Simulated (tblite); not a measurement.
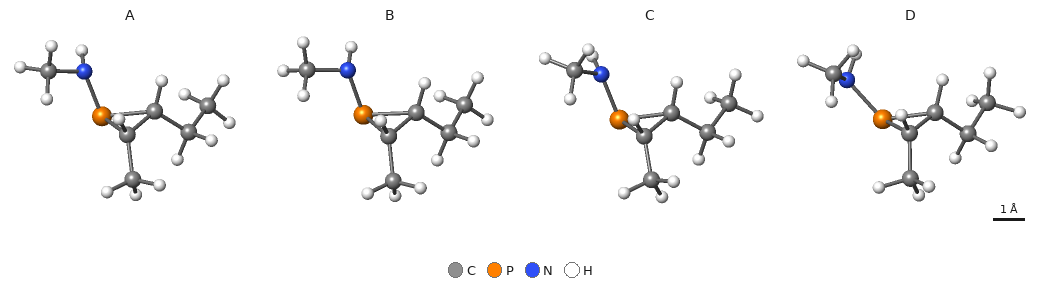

4 geometries from one relaxation of C₆H₁₄NP, in shuffled order. A ball-and-stick model, seen at a tilt.

All numbers below come from tblite 0.8.0, GFN2-xTB geometry optimisation, gas phase. 

Order the frames from highest to lowest energy.

Answer. D, C, A, B. They are steps 0, 25, 52, 141, at +98.4 kJ/mol, +15.4 kJ/mol, +4.01 kJ/mol relative to the last. After 141 geometry steps the energy has fallen by 98.4 kJ/mol. The atom that moves furthest after the best rigid fit is an H atom (1.03 Å). Largest moves by element: H 1.03 Å, N 1.00 Å, C 0.31 Å, P 0.17 Å. Among the contacts that change: C–H 1.132 → 1.092 Å, N–P 1.774 → 1.735 Å, C–C 1.475 → 1.505 Å, C–H 1.116 → 1.087 Å. Bond angles that change, for instance: C–P–N 121.0° → 96.7°, C–P–N 115.3° → 97.0°, C–C–P 110.7° → 120.4°. Groups turn about C–C by about 30°, C–C by about 20°. Cost: 0.87 s on 1 thread of Arm Neoverse V2 (shared host).
